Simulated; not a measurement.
# Phonon calculation, with input and output: Sn3SiO8 (part 1 of 2)

- system: Sn3SiO8 (Cmmm, 12 atoms in the cell)
- method: DFT, PBEsol, plane waves, PAW, no spin polarisation

The structure was built on a prototype by a generator; it need not be a known phase. The geometry comes from this level: PBEsol.

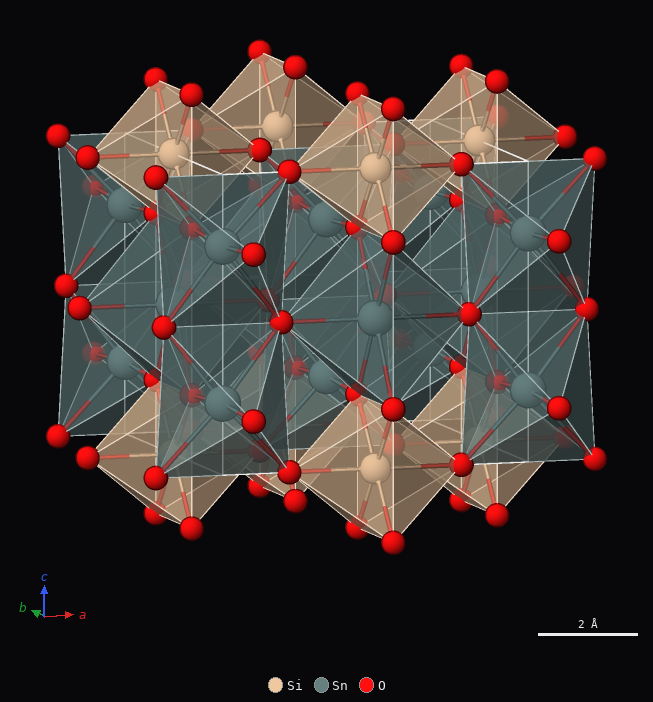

Figure 1. The structure (polyhedral view of the cell 2 times as large as that of the calculation, set on its symmetry axes, seen slightly off an axis; polyhedra are completed across the faces of the cell). An atom can appear more than once, as a periodic image.

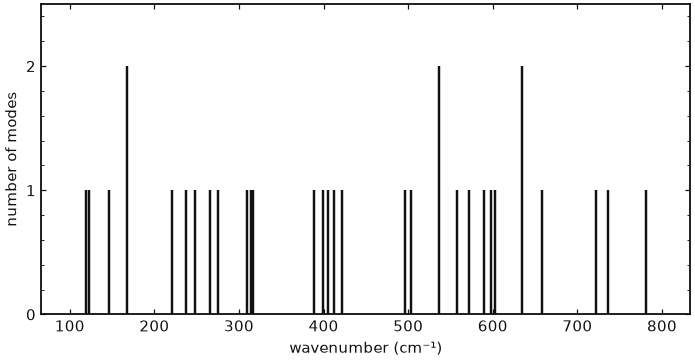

Figure 2. Optical phonons at the zone centre (no LO–TO term); neighbouring modes closer than 3 cm⁻¹ are counted in one stick. 33 modes from 119 to 781 cm⁻¹, none imaginary.

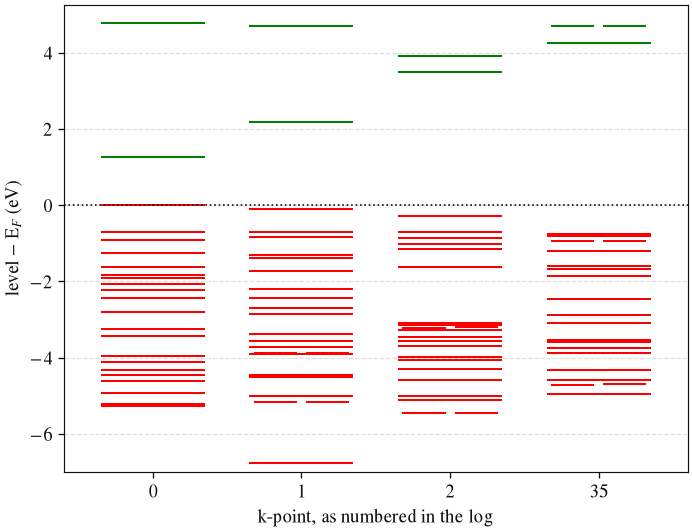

Figure 3. Kohn–Sham levels near the Fermi level (dotted) at the few k-points that the log prints; levels within 0.02 eV of each other stand side by side. Among these points the highest filled and lowest empty levels are 1.25 eV apart, which is the gap on the mesh.

The input and output of the run follow.

**Input file**
```yaml
crystal:
  lattice:
    - [3.2647951181, -3.2711059298, 0.0]
    - [3.2647951181, 3.2711059298, 0.0]
    - [0.0, 0.0, 6.1745854396]
  atoms:
    - { symbol: Si, position: [0.5, 0.5, 0.0] }
    - { symbol: Sn, position: [0.0, 0.0, 0.7610634373] }
    - { symbol: O, position: [0.218444465, 0.218444465, 0.0] }
    - { symbol: O, position: [0.781555535, 0.781555535, 0.0] }
    - { symbol: O, position: [0.6832697145, 0.3167302855, 0.7778477052] }
    - { symbol: O, position: [0.3167302855, 0.6832697145, 0.7778477052] }
    - { symbol: Sn, position: [0.5, 0.5, 0.5] }
    - { symbol: Sn, position: [0.0, 0.0, 0.2389365627] }
    - { symbol: O, position: [0.1919917074, 0.1919917074, 0.5] }
    - { symbol: O, position: [0.8080082926, 0.8080082926, 0.5] }
    - { symbol: O, position: [0.6832697145, 0.3167302855, 0.2221522948] }
    - { symbol: O, position: [0.3167302855, 0.6832697145, 0.2221522948] }
kpoints:
  mp_grid: { grid: [4, 4, 4] }
hamiltonian:
  xc: pbesol
scf:
  occupations: { method: fixed }
phonons:
  method: dfpt
  dielectric: true
  qpoints: [[0, 0, 0]]
  rigid_motions: translations
```

**What the program printed**
```
Engine: dft, x86_64-unknown-linux-gnu
Pseudopotentials: kind: paw
Pseudopotential: Si, paw, valence charge 4, recommended cutoff 420 eV (normal), Si.paw
Pseudopotential: Sn, paw, valence charge 14, recommended cutoff 420 eV (normal), Sn.paw
Pseudopotential: O, paw, valence charge 6, recommended cutoff 420 eV (normal), O.paw
Functional definition: PBEsol
  exchange = pbesol_x
  correlation = pbesol_c
Crystal: 12 atoms, lattice volume = 131.883 Å³
Basis set: ecut = 420 eV, 2565 PW (Γ), exchange–correlation on 64×64×90 points (8 copies of the dense FFT grid, shifted against one another)
Bands: 59, of which v1, the nominal top of the filled ones, is band 47 counted from 1 (46 counted from 0)
Symmetry: 8 space group operations
k-points: 36 of 64 (irreducible under 1 space group operation, time reversal used)
Non-local potential: Si, projectors of the file, l = 0: 2, l = 1: 2, l = 2: 2
Non-local potential: Sn, projectors of the file, l = 0: 2, l = 1: 2, l = 2: 2, l = 3: 2
Non-local potential: O, projectors of the file, l = 0: 2, l = 1: 2, l = 2: 1
PAW form: soft (Blöchl's): semilocal exchange-correlation on the pseudo side does not see the compensation charge
PAW frozen core: Si, regenerated for the run's functional, and the local potential with it (the file was generated under x = pbe(κ = 0.804, μ = 0.2195149727645171), c = pbe(β = 0.06672455060314922))
PAW frozen core: Sn, regenerated for the run's functional, and the local potential with it (the file was generated under x = pbe(κ = 0.804, μ = 0.2195149727645171), c = pbe(β = 0.06672455060314922))
PAW frozen core: O, regenerated for the run's functional, and the local potential with it (the file was generated under x = pbe(κ = 0.804, μ = 0.2195149727645171), c = pbe(β = 0.06672455060314922))
PAW one-centre angular grid: Si, 110 points (default); XC on 64 Gauss nodes
PAW one-centre angular grid: Sn, 590 points (default); XC on 64 Gauss nodes
PAW one-centre angular grid: O, 110 points (default); XC on 64 Gauss nodes
Initial density: superposition of atomic densities (neutral atoms: chi_scale 0, normalization atom), corrected by the library's trained network
Initial wavefunctions: pseudopotential atomic-orbital guess
Functional: x = pbesol(κ = 0.804, μ = 0.12345679012345678), c = pbesol(β = 0.046)
SCF iter   1: F=—  HF=-22960.230859 eV  |F-HF|=—  |Δ(HF+E_count)|=         —  Δρ=1.62e-2  dr2=2.75e-1  ethr=1.77e-3  ⟨swp⟩=4.8  Hψ=7553  notcnv=0  defer=353
preconditioner: auto → Resta (q_TF=auto, 2.579 Å⁻¹)  ε∞=3.7  [insulator: Δε(μ)=1.129 eV  Ē_g=19.171 eV  n_scr=36 (ndim 8)  ℏωp=31.3 eV  f_vac=0.006  ε∞_Penn≈3.7]
SCF iter   2: F=—  HF=-22960.153855 eV  |F-HF|=—  |Δ(HF+E_count)|=   7.70e-2  Δρ=2.46e-3  dr2=4.41e-3  ethr=2.92e-4  ⟨swp⟩=2.1  Hψ=3221  notcnv=0  defer=353
SCF iter   3: F=—  HF=-22960.153624 eV  |F-HF|=—  |Δ(HF+E_count)|=   2.31e-4  Δρ=1.20e-3  dr2=1.27e-3  ethr=4.69e-6  ⟨swp⟩=2.0  Hψ=3661  notcnv=0  defer=360
SCF iter   4: F=—  HF=-22960.153768 eV  |F-HF|=—  |Δ(HF+E_count)|=   1.44e-4  Δρ=2.97e-4  dr2=1.02e-4  ethr=1.35e-6  ⟨swp⟩=2.2  Hψ=3440  notcnv=0  defer=360
SCF iter   5: F=—  HF=-22960.153472 eV  |F-HF|=—  |Δ(HF+E_count)|=   2.96e-4  Δρ=1.82e-4  dr2=3.53e-5  ethr=1.09e-7  ⟨swp⟩=2.0  Hψ=2986  notcnv=0  defer=272
SCF iter   6: F=—  HF=-22960.153465 eV  |F-HF|=—  |Δ(HF+E_count)|=   7.18e-6  Δρ=4.20e-5  dr2=1.91e-6  ethr=3.75e-8  ⟨swp⟩=2.0  Hψ=2803  notcnv=0  defer=245
SCF iter   7: F=—  HF=-22960.154159 eV  |F-HF|=—  |Δ(HF+E_count)|=   6.95e-4  Δρ=1.53e-5  dr2=2.58e-7  ethr=2.03e-9  ⟨swp⟩=2.0  Hψ=3027  notcnv=0  defer=238
SCF iter   8: F=—  HF=-22960.154159 eV  |F-HF|=—  |Δ(HF+E_count)|=   1.74e-8  Δρ=5.69e-6  dr2=3.38e-8  ethr=2.74e-10  ⟨swp⟩=2.1  Hψ=2983  notcnv=0  defer=238
SCF iter   9: F=—  HF=-22960.154159 eV  |F-HF|=—  |Δ(HF+E_count)|=  5.97e-10  Δρ=1.25e-6  dr2=2.13e-9  ethr=3.59e-11  ⟨swp⟩=2.1  Hψ=2869  notcnv=0  defer=238
SCF iter  10: F=—  HF=-22960.154159 eV  |F-HF|=—  |Δ(HF+E_count)|=  4.73e-11  Δρ=4.72e-7  dr2=2.73e-10  ethr=2.26e-12  ⟨swp⟩=2.0  Hψ=3436  notcnv=0  defer=238
SCF iter  11: F=-22960.154159 eV  HF=-22960.154159 eV  |F-HF|=3.64e-12  |Δ(HF+E_count)|=  5.46e-11  Δρ=1.53e-7  dr2=3.02e-11  ethr=1.00e-12  ⟨swp⟩=17.5  Hψ=15233  notcnv=0
SCF 1 converged in 11 iterations: F = -22960.154159 eV  dr2 = 3.02e-11
  greatest PAW one-centre occupation: 0.997 electrons in one spin orbital (limit 2), on the Sn atom at site 7 (counted from 0), in its partial waves of l = 2
the response reads at least the filled bands of the reference SCF and the lowest empty band at each k-point, and that SCF's band table does not vouch for those bands. The notice of the band table in this run's record says why
NSCF: frozen V_eff on 1 k-points
NSCF: frozen V_eff on 1 k-points
NSCF: frozen V_eff on 21 k-points, pencils in batches of 32, up to order 236
NSCF: frozen V_eff on 21 k-points
DFPT response loops at q = (0, 0, 0) (fractional): preconditioner auto → Resta (q_TF=auto, 2.579 Å⁻¹)  ε∞=6.9 (no band partly filled); β = 1.00, the filter's whole step (`scf.mixing.beta` (0.50) is not read by the response loops at its default; to damp them type it under 1.00, their step now; it binds the ground state too); Anderson in place of MSR1; while a model of the screening serves, it and β = 1 on shorter waves in the place of filter and β
DFPT response loops at Γ: preconditioner auto → Resta (q_TF=auto, 2.579 Å⁻¹)  ε∞=6.9 (no band partly filled); β = 1.00, the filter's whole step (`scf.mixing.beta` (0.50) is not read by the response loops at its default; to damp them type it under 1.00, their step now; it binds the ground state too); Broyden in place of MSR1
── the response to a field inside a basis, on 6×6×6 k-points: an SCF that follows is theirs, and a resumed run solves both again ──
Bands: 48, of which v1, the nominal top of the filled ones, is band 47 counted from 1 (46 counted from 0)
k-points: 36 of 216
Initial density: handed on by an earlier stage of this run
Initial wavefunctions: pseudopotential atomic-orbital guess (no wavefunctions were taken with the density)
Eigensolver: Dense (36 Hₖ)
SCF iter   1: F=—  HF=-22959.955396 eV  |F-HF|=—  |Δ(HF+E_count)|=         —  Δρ=6.12e-4  dr2=1.30e-4  ethr=1.00e-1
preconditioner: auto → Resta (q_TF=auto, 2.579 Å⁻¹)  ε∞=5.4  [insulator: Δε(μ)=1.797 eV  Ē_g=14.985 eV  n_scr=36 (ndim 8)  ℏωp=31.3 eV  f_vac=0.004  ε∞_Penn≈5.4]
SCF iter   2: F=—  HF=-22959.955446 eV  |F-HF|=—  |Δ(HF+E_count)|=   5.01e-5  Δρ=2.91e-4  dr2=2.98e-5  ethr=1.38e-7
SCF iter   3: F=—  HF=-22959.955474 eV  |F-HF|=—  |Δ(HF+E_count)|=   2.82e-5  Δρ=9.31e-5  dr2=3.63e-6  ethr=3.17e-8
SCF iter   4: F=—  HF=-22959.955477 eV  |F-HF|=—  |Δ(HF+E_count)|=   2.48e-6  Δρ=1.31e-5  dr2=2.44e-7  ethr=3.87e-9
SCF iter   5: F=-22959.955477 eV  HF=-22959.955477 eV  |F-HF|=1.28e-8  |Δ(HF+E_count)|=   8.94e-8  Δρ=5.49e-6  dr2=3.00e-8  ethr=2.60e-10
SCF 1 converged in 5 iterations: F = -22959.955477 eV  dr2 = 3.00e-8
DFPT response loops at Γ: preconditioner auto → Resta (q_TF=auto, 2.579 Å⁻¹)  ε∞=5.8 (no band partly filled); β = 1.00, the filter's whole step (`scf.mixing.beta` (0.50) is not read by the response loops at its default; to damp them type it under 1.00, their step now; it binds the ground state too); Broyden in place of MSR1
WARN: field response: ε∞ stands inside a basis, on 6×6×6 points; the force constants stand on the 4×4×4 k-mesh, whose period is 10.22 times the interband length at k = (0.0000, 0.0000, 0.0000), direct gap 1.255 eV, under 14: take them and everything formed from them as unconverged, and compare with a denser kpoints.mp_grid
SCF converged after 11 iterations
Free energy (F): -22960.154159 eV
Harris-Foulkes:  -22960.154159 eV  (|F-HF|=3.64e-12)
Internal energy: -22960.154159 eV  (E = F + TS)
E sigma→0 (E₀):  -22960.154159 eV
Fermi energy:    9.694646 eV
--- Per-component energies (eV) ---
  E_band       = -157.194642
  E_kinetic    = 2022.664614
  E_local      = -4920.703509  (includes V_loc(G=0)·N_el)
  E_nonlocal   = 326.728428
  E_hartree    = 2451.322270
  E_xc         = -1768.534466
  E_vxc        = -1080.237156  (∫ρ·V_xc dr)
  E_paw        = -13949.995021  (= ΣΔE_a)
  E_vpaw       = -1408.311660  (= ΣTr[D̂ρ^β])
  E_aug_tail   = 0.019859  (compensation charges beyond the density's cutoff)
  E_ewald      = -7122.824719
  E_core_change = 1.168383  (= ΣΔE_core)
  E_smearing   = -0.000000  (= −TS)
  E_closure    = -0.000000  (closes the sum)
  Σ components = -22960.154159   (vs F -22960.154159, Δ=0.00e0)
--- Band table (eV; the first three rows and the last of 36) ---
  k-point 0: bands = ["-11.7844", "-11.6550", "-11.1073", "-11.0771", "-10.9777", "-10.8840", "-10.7262", "-10.7202", "-10.6894", "-10.6517", "-10.5820", "-10.5151", "-10.5022", "-10.4952", "-10.4701", "-9.9937", "-8.1980", "-8.0403", "-8.0113", "-7.6654", "-6.6962", "-6.3490", "-6.3412", "0.5919", "1.5914", "1.9958", "4.4216", "4.4677", "4.7582", "5.0731", "5.2413", "5.3822", "5.5723", "5.7254", "6.2560", "6.4362", "6.8869", "7.2616", "7.4565", "7.6332", "7.7793", "7.8679", "8.0846", "8.4311", "8.7745", "8.9837", "9.6946", "10.9495", "14.4742", "15.1055", "15.4137", "16.2918", "17.7658", "18.2293", "19.4260", "20.0917", "20.1567", "20.3990", "20.6646"]
```

The PBEsol phonon run behind this took 64 s on one NVIDIA H100 GPU, with 2 threads of AMD EPYC 7R13 (Zen 3). The host was shared, and the program was a development build.
